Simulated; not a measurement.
**Single-point calculation of Ga$_{2}$AsP**

- system: Ga$_{2}$AsP (R3m, 4 atoms in the cell)
- method: DFT, HSE06, plane waves, PAW (unnamed code)

The structure was built on a prototype by a generator; it need not be a known phase. The run did not end well. The geometry comes from this level: r2SCAN. Figures and captions count atoms from 1; the log counts them from 0 in places.

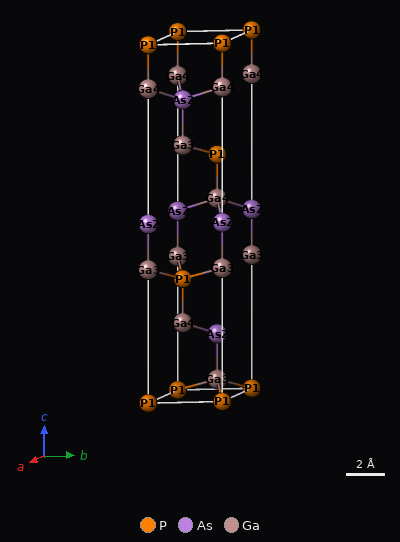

The structure (ball-and-stick view of the cell 3 times as large as that of the calculation, set on its symmetry axes, seen slightly off an axis; atoms are numbered from 1 in the order of the input).

## Input
```yaml
crystal:
  lattice:
    - [1.9649260703, 1.1344505957, 6.4199613427]
    - [-1.9649260703, 1.1344505957, 6.4199613427]
    - [0.0, -2.2689011913, 6.4199613427]
  atoms:
    - { symbol: P, position: [-5.05146e-05, -5.05146e-05, -5.05146e-05] }
    - { symbol: As, position: [0.5001237222, 0.5001237222, 0.5001237222] }
    - { symbol: Ga, position: [0.6273892173, 0.6273892173, 0.6273892173] }
    - { symbol: Ga, position: [0.1225375751, 0.1225375751, 0.1225375751] }
kpoints:
  mp_grid: { grid: [6, 6, 6] }
  band_path:
    path:
      - [0.0, 0.0, 0.0]
      - [-0.5, -0.5, -0.5]
      - [-0.5, -0.1874835204, -0.8125164796]
      - [-0.1874835204, 0.1874835204, -0.5]
      - [0.0, 0.0, -0.5]
      - [0.0, 0.3437417602, -0.3437417602]
      - [-0.3437417602, 0.0, -0.6562582398]
      - [-0.5, 0.0, -0.5]
    npoints: 1
hamiltonian:
  xc: hse06
scf:
  occupations: { method: fixed }
  n_extra_bands: 5
output:
  forces: true
  stress: true
  eigenvalues: true
```

Hardware: 2 threads of Arm Neoverse V1, 24 GiB of memory available, shared host.

Command:
```bash
dft run input.yaml --threads 2 --pin off --max-ram 2211MiB --backend cpu --events-out ev --progress --plain --runs-dir out
```

## The program's output
```
Warning: output.stress: scf.convergence.dr2_threshold = 1e-7 eV (the SCF's general default) is looser than the 4e-10 eV advised for a printed stress (1e-10 eV for each atom of the cell: 4). What an SCF threshold leaves in a stress goes as its square root, and in the free energy as the threshold itself, and one threshold admits the most on a small cell: of the crystals measured, under no hybrid functional and no lock of the moments, on runs that ended without the residual-converged pass, on stresses that held no estimate of that error, the worst erred by over 100 MPa in a component at 1e-7 eV an atom and by under 5 at 1e-10. Set scf.convergence.dr2_threshold to 4e-10 eV or tighter. The threshold is an SCF's pass mark: one that does not reach it within its budget of iterations ends unconverged, or closes short of it on a stop that the run arms, and scf.convergence.dr2_threshold's page says what that costs each kind of run
Warning: output.stress: scf.exx.energy_threshold = 1e-6 eV is looser than the 4e-8 eV advised for a stress under a hybrid functional (1e-8 eV for each atom of the cell: 4). Every SCF of the exchange loop can meet its threshold on dr2 while the loop round them stops early: no threshold on dr2 bounds what that leaves in the stress. Set scf.exx.energy_threshold to 4e-8 eV or tighter. The threshold is the loop's pass mark: a loop that does not reach it within its budget of cycles ends unconverged, and scf.exx.energy_threshold's page has the law
basis.fft_grid_basis auto: the FFT boxes are laid along the combinations [[1, 0, -1], [0, 1, -1], [0, 0, 1]] of the cell's own vectors, 3.930, 3.930 and 6.809 Å long. The dense box has 27×27×48 points. Along the cell's own vectors, as sized, it would have 48×48×48, 3.16 times as many. Of the 6 symmetry operations that the crystal satisfies within crystal.symmetry.tolerance (time reversal apart; of a slab, those that keep its plane) the dense box along the cell's own vectors carries 6, and the one as laid loses 4 of those. basis.fft_grid_basis: typed keeps the cell's own vectors: state it where this run's energies or levels are differenced outside the engine with another run's, or held beside a run that keeps those vectors.
scf.n_extra_bands = 5 over 23 filled bands (N_el = 46.0): the run solves 28 bands
Engine: dft, aarch64-unknown-linux-gnu
Pseudopotentials: kind: paw
Pseudopotential: P, paw, valence charge 5, recommended cutoff 420 eV (normal), P.paw
Pseudopotential: As, paw, valence charge 15, recommended cutoff 420 eV (normal), As.paw
Pseudopotential: Ga, paw, valence charge 13, recommended cutoff 420 eV (normal), Ga.paw
Functional definition: HSE06
  parameter a = 0.25
  parameter omega = 0.11/bohr
  exchange = pbe_x - a*pbe_x_sr(omega) + a*exact_x_sr(omega)
  correlation = pbe_c
davidson cushion auto → on  (no smearing: the cushion is to keep the highest requested band from converging to the state above it; pin scf.eigensolver.cushion to override)
Crystal: 4 atoms, lattice volume = 85.865 Å³
Basis set: ecut = 420 eV, 1701 PW (Γ), FFT grids on a1−a3, a2−a3, a3, exchange–correlation on 54×54×96 points (8 copies of the dense FFT grid, shifted against one another)
Bands: 28, of which v1, the nominal top of the filled ones, is band 23 counted from 1 (22 counted from 0)
Symmetry: 6 space group operations
Space group: R3m (ITA 160), of the structure as read, at distance tolerance 4.4e-5 Å
k-points: 32 of 216 (time reversal used)
Non-local potential: P, projectors of the file, l = 0: 2, l = 1: 2, l = 2: 2
Non-local potential: As, projectors of the file, l = 0: 2, l = 1: 2, l = 2: 3, l = 3: 1
Non-local potential: Ga, projectors of the file, l = 0: 2, l = 1: 2, l = 2: 3, l = 3: 1
PAW form: soft (Blöchl's): semilocal exchange-correlation on the pseudo side does not see the compensation charge
PAW frozen core: P, regenerated for the run's functional, and the local potential with it (the file was generated under x = pbe(κ = 0.804, μ = 0.2195149727645171), c = pbe(β = 0.06672455060314922))
PAW frozen core: As, regenerated for the run's functional, and the local potential with it (the file was generated under x = pbe(κ = 0.804, μ = 0.2195149727645171), c = pbe(β = 0.06672455060314922))
PAW frozen core: Ga, regenerated for the run's functional, and the local potential with it (the file was generated under x = pbe(κ = 0.804, μ = 0.2195149727645171), c = pbe(β = 0.06672455060314922))
PAW one-centre angular grid: P, 110 points (default); XC on 64 Gauss nodes
PAW one-centre angular grid: As, 590 points (default); XC on 64 Gauss nodes
PAW one-centre angular grid: Ga, 590 points (default); XC on 64 Gauss nodes
Initial density: superposition of atomic densities (neutral atoms: chi_scale 0, normalization atom), corrected by the library's trained network
Initial wavefunctions: pseudopotential atomic-orbital guess
Functional: x = pbe(κ = 0.804, μ = 0.2195149727645171), c = pbe(β = 0.06672455060314922), warm-up for x = pbe(κ = 0.804, μ = 0.2195149727645171) + 0.25 (exact − pbe) at short range (hse, ω = 0.20786987370883472 Å⁻¹), c = pbe(β = 0.06672455060314922); HSE06 as pw.x's `hse` composes it (authors' and Libxc's form: `xc: wpbeh`)
SCF iter   1: F=—  HF=-13179.332328 eV  |F-HF|=—  |Δ(HF+E_count)|=         —  Δρ=1.61e-3  dr2=4.49e-3  ethr=1.77e-3  ⟨swp⟩=7.1  Hψ=3793  notcnv=0
preconditioner: auto → none  [insulator: Δε(μ)=1.006 eV  Ē_g=14.271 eV  n_scr=22 (ndim 8)  ℏωp=24.0 eV  f_vac=0.045]
SCF iter   2: F=—  HF=-13179.332008 eV  |F-HF|=—  |Δ(HF+E_count)|=   3.20e-4  Δρ=6.41e-4  dr2=7.48e-4  ethr=9.76e-6  ⟨swp⟩=4.9  Hψ=3060  notcnv=0
SCF iter   3: F=—  HF=-13179.331944 eV  |F-HF|=—  |Δ(HF+E_count)|=   6.39e-5  Δρ=2.85e-4  dr2=1.61e-4  ethr=1.63e-6  ⟨swp⟩=4.0  Hψ=2340  notcnv=0
SCF iter   4: F=-13179.331975 eV  HF=-13179.331978 eV  |F-HF|=2.22e-6  |Δ(HF+E_count)|=   3.32e-5  Δρ=1.49e-4  dr2=3.29e-5  ethr=3.49e-7  ⟨swp⟩=3.6  Hψ=2297  notcnv=0
SCF 1 stopped early in 4 iterations: F = -13179.331975 eV  dr2 = 3.29e-5
  greatest PAW one-centre occupation: 0.999 electrons in one spin orbital (limit 2), on the As atom at site 1 (counted from 0), in its partial waves of l = 2
Initial density: handed on by an earlier stage of this run
Initial wavefunctions: those handed on with the density
Functional: x = pbe(κ = 0.804, μ = 0.2195149727645171) + 0.25 (exact − pbe) at short range (hse, ω = 0.20786987370883472 Å⁻¹), c = pbe(β = 0.06672455060314922); HSE06 as pw.x's `hse` composes it (authors' and Libxc's form: `xc: wpbeh`)
Exchange kernel: α = 0.2500, screened, ω = 0.2079 Å⁻¹, Wigner–Seitz truncation, v(0) = 1046.7350 eV·Å³, q-mesh 6×6×6, nearest image of the exchange supercell L = 23.58 Å, pair-density grid 24×24×45, without the augmentation charges, whose exchange is taken in its separable form (the finest that the files' search goes to), smooth part of the exact exchange by density-matrix convolution
Frozen-core exchange: fock
SCF iter   1: F=—  HF=-13182.178732 eV  |F-HF|=—  |Δ(HF+E_count)|=         —  Δρ=1.30e-2  dr2=5.74e-2  ethr=7.14e-7  ⟨swp⟩=7.7  Hψ=5033  notcnv=0
preconditioner: auto → none  [insulator: Δε(μ)=1.812 eV  Ē_g=16.941 eV  n_scr=22 (ndim 8)  ℏωp=24.0 eV  f_vac=0.037]
SCF iter   2: F=—  HF=-13182.144685 eV  |F-HF|=—  |Δ(HF+E_count)|=   3.40e-2  Δρ=2.75e-3  dr2=5.25e-3  ethr=7.14e-7  ⟨swp⟩=5.0  Hψ=3888  notcnv=0
SCF iter   3: F=—  HF=-13182.160874 eV  |F-HF|=—  |Δ(HF+E_count)|=   1.62e-2  Δρ=3.21e-3  dr2=3.09e-3  ethr=7.14e-7  ⟨swp⟩=4.1  Hψ=3778  notcnv=0
SCF iter   4: F=—  HF=-13182.160554 eV  |F-HF|=—  |Δ(HF+E_count)|=   3.20e-4  Δρ=1.16e-3  dr2=5.49e-4  ethr=7.14e-7  ⟨swp⟩=3.0  Hψ=2860  notcnv=0
SCF iter   5: F=—  HF=-13182.160583 eV  |F-HF|=—  |Δ(HF+E_count)|=   2.86e-5  Δρ=1.38e-4  dr2=7.28e-5  ethr=7.14e-7  ⟨swp⟩=3.0  Hψ=2158  notcnv=0
SCF iter   6: F=—  HF=-13182.161025 eV  |F-HF|=—  |Δ(HF+E_count)|=   4.42e-4  Δρ=2.29e-4  dr2=2.27e-5  ethr=8.63e-8  ⟨swp⟩=4.2  Hψ=3324  notcnv=0
iter 7 solved again at ethr=7.06e-10 eV; its pass at ethr=4.82e-8 eV (dr2=3.25e-7 eV) is discarded
SCF iter   7: F=-13182.161009 eV  HF=-13182.161010 eV  |F-HF|=2.23e-7  |Δ(HF+E_count)|=   1.56e-5  Δρ=1.72e-5  dr2=8.71e-7  ethr=7.06e-10  ⟨swp⟩=3.0  Hψ=4876  notcnv=0
SCF 2 stopped early in 7 iterations: F = -13182.161009 eV  dr2 = 8.71e-7
  Residual-converged pass: ⟨swp⟩=3.5  Hψ=2174  notcnv=0  max |occ|·‖R‖ = 6.6e-6 eV (tolerance 6.7e-6 eV)  dr2=8.71e-7  dr2_onsite=3.76e-8  max |Δocc| = 0.0e0
hybrid outer 1: dexx = +1.984e-2 eV, tail = 9.26e-5 eV
Exchange kernel: α = 0.2500, screened, ω = 0.2079 Å⁻¹, Wigner–Seitz truncation, v(0) = 1046.7350 eV·Å³, q-mesh 6×6×6, nearest image of the exchange supercell L = 23.58 Å, pair-density grid 24×24×45, without the augmentation charges, whose exchange is taken in its separable form (the finest that the files' search goes to), smooth part of the exact exchange by density-matrix convolution
Frozen-core exchange: fock
SCF iter   1: F=—  HF=-13182.160937 eV  |F-HF|=—  |Δ(HF+E_count)|=         —  Δρ=6.81e-5  dr2=5.64e-6  ethr=1.01e-6  ⟨swp⟩=3.0  Hψ=2122  notcnv=0
preconditioner: auto → none  [insulator: Δε(μ)=1.862 eV  Ē_g=16.759 eV  n_scr=22 (ndim 8)  ℏωp=24.0 eV  f_vac=0.037]
SCF iter   2: F=—  HF=-13182.160938 eV  |F-HF|=—  |Δ(HF+E_count)|=   2.66e-7  Δρ=2.89e-5  dr2=7.17e-7  ethr=1.06e-8  ⟨swp⟩=4.0  Hψ=3285  notcnv=0
SCF iter   3: F=—  HF=-13182.160940 eV  |F-HF|=—  |Δ(HF+E_count)|=   1.99e-6  Δρ=1.96e-5  dr2=5.01e-7  ethr=8.82e-10  ⟨swp⟩=4.4  Hψ=2897  notcnv=0
SCF iter   4: F=—  HF=-13182.160939 eV  |F-HF|=—  |Δ(HF+E_count)|=   1.26e-7  Δρ=2.56e-6  dr2=1.98e-8  ethr=8.82e-10  ⟨swp⟩=3.0  Hψ=2340  notcnv=0
SCF iter   5: F=—  HF=-13182.160939 eV  |F-HF|=—  |Δ(HF+E_count)|=   3.31e-8  Δρ=1.90e-6  dr2=3.81e-9  ethr=3.15e-11  ⟨swp⟩=5.1  Hψ=2860  notcnv=0  defer=8
SCF iter   6: F=—  HF=-13182.160939 eV  |F-HF|=—  |Δ(HF+E_count)|=   6.51e-9  Δρ=4.69e-7  dr2=5.59e-10  ethr=5.81e-12  ⟨swp⟩=4.0  Hψ=3196  notcnv=0
SCF iter   7: F=-13182.160939 eV  HF=-13182.160939 eV  |F-HF|=3.51e-10  |Δ(HF+E_count)|=   3.26e-9  Δρ=5.90e-7  dr2=4.19e-10  ethr=1.00e-12  ⟨swp⟩=5.3  Hψ=3377  notcnv=0
SCF 3 converged in 7 iterations: F = -13182.160939 eV  dr2 = 4.19e-10
```

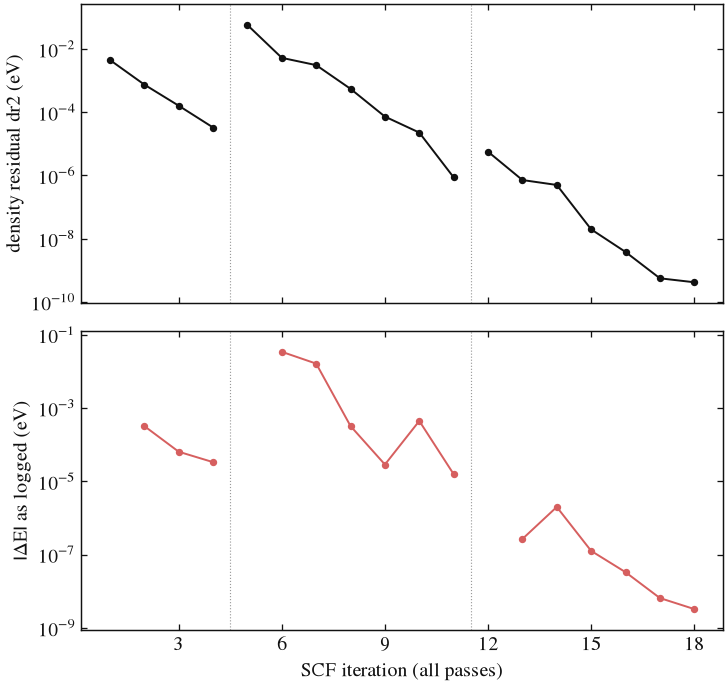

Convergence of the self-consistent field: density residual dr2 and size of the energy change against the SCF iteration. The run starts with a semilocal functional; after that each stretch between dotted lines is one SCF of the hybrid functional between two exact rebuilds of the exchange operator by the outer loop. Early passes are stopped at a loose threshold. The passes take 4, 7 and 7 iterations.

```
  Residual-converged pass: ⟨swp⟩=2.0  Hψ=1508  notcnv=0  max |occ|·‖R‖ = 5.8e-7 eV (tolerance 6.3e-7 eV)  dr2=4.18e-10  dr2_onsite=7.21e-11  max |Δocc| = 0.0e0
```

## What the run reported

| quantity | value |
| --- | --- |
| outcome | stopped at the time limit |
| space group (tolerance 0.01 Å) | R3m (160) |
| wall time | 26 min (CPU time 51 min) |
| peak memory | 1.8 GiB |

## Diagnosis

The run was cut off by its time limit, so the output is incomplete. The program warns: the exchange loop's threshold is looser than advised for the stress; the SCF threshold is looser than advised for the printed stress.
